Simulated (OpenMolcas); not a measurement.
# SrO (SMILES [O][Sr]): a chain of runs

We compute the energy (HF/ANO-R1), then the energy (CASSCF(10,10)/ANO-R1), then a single-point energy (CASPT2(10,10)/ANO-R1) of SrO. 

The results are computed with OpenMolcas 26.06.

**1. Starting point**

SrO has 2 atoms, charge 0, and is taken as a singlet. As SMILES, `[O][Sr]`. The shape is that of a PBE0-D4/def2-TZVP optimisation.

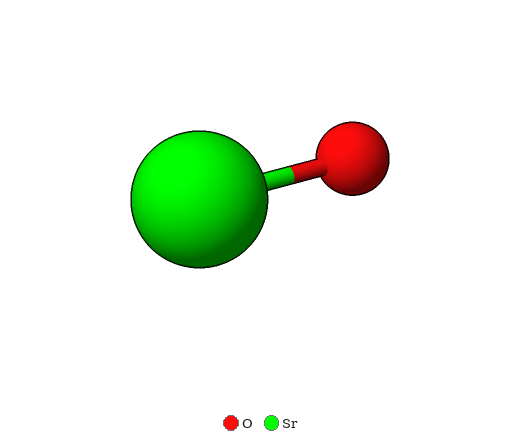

The structure, seen from a chosen angle (oxygen red, strontium green).

**2. A single-point energy at HF/ANO-R1 (sfX2C, RICD fitting) (run 1)**

File step1.inp:

```
* OSr Hartree-Fock
>>> EXPORT MOLCAS_PRINT=2

&GATEWAY
  COORD
  2
  bohr
  O      0.00000000     0.00000000     0.08600144
  Sr     0.00000000     0.00000000     3.69944125
  BASIS = ANO-R1
  GROUP = NoSym
  RICD

&SEWARD

&SCF
  PRORBITALS = 0
```

Command:

```sh
export MOLCAS_MEM=1860
pymolcas step1.inp > step1.log
```

Log:

```text
--- Start Module: gateway ---
[...]
--- Stop Module: gateway /rc=_RC_ALL_IS_WELL_ ---
[...]
--- Start Module: seward ---
[...]
      Basis functions           41
--- Stop Module: seward /rc=_RC_ALL_IS_WELL_ ---
[...]
--- Start Module: scf ---
[...]
       Convergence after  15 Iterations
[...]
::    Total SCF energy                              -3252.1327193551
[...]
      Total spin, S                                     0.0000000000
[...]
      Total electronic charge=   46.000000
      Total            charge=   -0.000000
[...]
      Dipole Moment (debye):
      Origin of the operator (angstrom)=    0.0000    0.0000    1.6633
                   X=  1.5168E-13               Y=  1.7642E-13               Z=  9.9751E+00           Total=  9.9751E+00
      Quadrupole Moment (debye*angstrom):
[...]
--- Stop Module: scf /rc=_RC_ALL_IS_WELL_ ---
[...]
```

Wall time 4.8 s (1 thread of Arm Neoverse V1, shared host); peak memory 0.17 GiB.

**3. A single-point energy at CASSCF(10,10)/ANO-R1 (sfX2C, RICD fitting) (run 2)**

File step2.input:

```
&GATEWAY
Coord
2
bohr
O      0.00000000     0.00000000     0.08600144
Sr     0.00000000     0.00000000     3.69944125
Basis
ANO-R1
Group
NoSym
RICD
&SEWARD
&RASSCF
FileOrb
$CurrDir/step1.ScfOrb
Spin
1
Nactel
10 0 0
Inactive
18
Ras2
10
OrbListing
Nothing
OrbAppear
Compact
```

Command:

```sh
export MOLCAS_MEM=1860
pymolcas step2.input > step2.log
```

Log:

```text
--- Start Module: gateway ---
[...]
--- Stop Module: gateway /rc=_RC_ALL_IS_WELL_ ---
[...]
--- Start Module: seward ---
[...]
      Basis functions           41
--- Stop Module: seward /rc=_RC_ALL_IS_WELL_ ---
[...]
--- Start Module: rasscf ---
[...]
      Number of active orbitals                 10
[...]
      Spin quantum number                      0.0
[...]
      Active orbitals                           10
[...]
      Number of CSFs                         19404
[...]
      Number of root(s) required                 1
[...]
      Convergence after 29 iterations
[...]
      printout of CI-coefficients larger than  0.05 for root  1
      energy=   -3252.303021
      conf/sym  1111111111     Coeff  Weight
             1  2222200000  -0.83947 0.70472
            27  2222020000   0.50903 0.25911
           104  2220202000   0.05318 0.00283
           167  2202200200   0.05318 0.00283
      Natural orbitals and occupation numbers for root  1
      sym 1:   1.997024   1.990699   1.976548   1.976548   1.451678   0.541979   0.023476   0.023476   0.010206   0.008364
      ************************************************************************************************************************
      *                                                    Final results                                                     *
[...]
::    RASSCF root number  1 Total energy:  -3252.30302066
[...]
      Total electronic charge=   46.000000
      Total            charge=   -0.000000
[...]
      Dipole Moment (debye):
      Origin of the operator (angstrom)=    0.0000    0.0000    1.6633
                   X=  2.6604E-04               Y= -3.9810E-06               Z=  3.2523E+00           Total=  3.2523E+00
      Quadrupole Moment (debye*angstrom):
[...]
--- Stop Module: rasscf /rc=_RC_ALL_IS_WELL_ ---
[...]
```

It took 13 s on 1 thread of Arm Neoverse V1, shared host; peak memory 0.17 GiB.

**4. The energy at CASPT2(10,10)/ANO-R1 (sfX2C, RICD fitting, ipea shift 0.25 Eh, pt2 variant SS) (run 3)**

File step3.input:

```
>>> EXPORT MOLCAS_PRINT=2
&GATEWAY
COORD
2
bohr
O      0.00000000     0.00000000     0.08600144
Sr     0.00000000     0.00000000     3.69944125
BASIS=ANO-R1
GROUP=NoSym
RICD
&SEWARD
&RASSCF
FILEORB=$CurrDir/step2.RasOrb
SPIN=1
NACTEL=10 0 0
INACTIVE=18
RAS2=10
ORBLISTING=Nothing
ORBAPPEAR=Compact
&CASPT2
IMAGINARY=0.2
```

Command:

```sh
export MOLCAS_MEM=1860
pymolcas step3.input > step3.log
```

Log:

```text
--- Start Module: gateway ---
[...]
--- Stop Module: gateway /rc=_RC_ALL_IS_WELL_ ---
[...]
      Basis functions           41
[...]
--- Start Module: rasscf ---
[...]
      Number of active orbitals                 10
[...]
      Spin quantum number                      0.0
[...]
      Active orbitals                           10
[...]
      Number of CSFs                         19404
[...]
      Number of root(s) required                 1
[...]
      Convergence after  7 iterations
[...]
      printout of CI-coefficients larger than  0.05 for root  1
      energy=   -3252.303021
      conf/sym  1111111111     Coeff  Weight
             1  2222200000  -0.83951 0.70477
            27  2222020000   0.50898 0.25906
           104  2220202000   0.05318 0.00283
           167  2202200200   0.05318 0.00283
      Natural orbitals and occupation numbers for root  1
      sym 1:   1.997025   1.990700   1.976547   1.976547   1.451791   0.541866   0.023478   0.023478   0.010206   0.008364
      ************************************************************************************************************************
      *                                                    Final results                                                     *
[...]
::    RASSCF root number  1 Total energy:  -3252.30302066
[...]
      Total electronic charge=   46.000000
      Total            charge=   -0.000000
[...]
      Dipole Moment (debye):
      Origin of the operator (angstrom)=    0.0000    0.0000    1.6633
                   X=  4.7316E-05               Y= -7.3740E-07               Z=  3.2526E+00           Total=  3.2526E+00
      Quadrupole Moment (debye*angstrom):
[...]
      E2 (Variational):          -0.1803601278
      Total energy:           -3252.4833807894
[...]
      Reference weight:           0.95139
[...]
::    CASPT2 Root  1     Total energy:  -3252.48338079
[...]
```

It took 14 s on 1 thread of Arm Neoverse V1, shared host; peak memory 0.17 GiB.

**5. Summary of results**

| quantity | value |
| --- | --- |
| run 1, HF/ANO-R1: total energy | -3252.13272 Eh |
| run 1, HF/ANO-R1: dipole moment | 9.98 D |
| run 1, HF/ANO-R1: HOMO energy | -5.62 eV |
| run 1, HF/ANO-R1: LUMO energy | 0.49 eV |
| run 1, HF/ANO-R1: HOMO–LUMO gap | 6.11 eV |
| run 2, CASSCF(10,10)/ANO-R1: total energy | -3252.30302 Eh |
| run 2, CASSCF(10,10)/ANO-R1: dipole moment (CASSCF density) | 3.25 D |
| run 3, CASPT2(10,10)/ANO-R1: total energy | -3252.48338 Eh |
| run 3, CASPT2(10,10)/ANO-R1: dipole moment (CASSCF density) | 3.25 D |
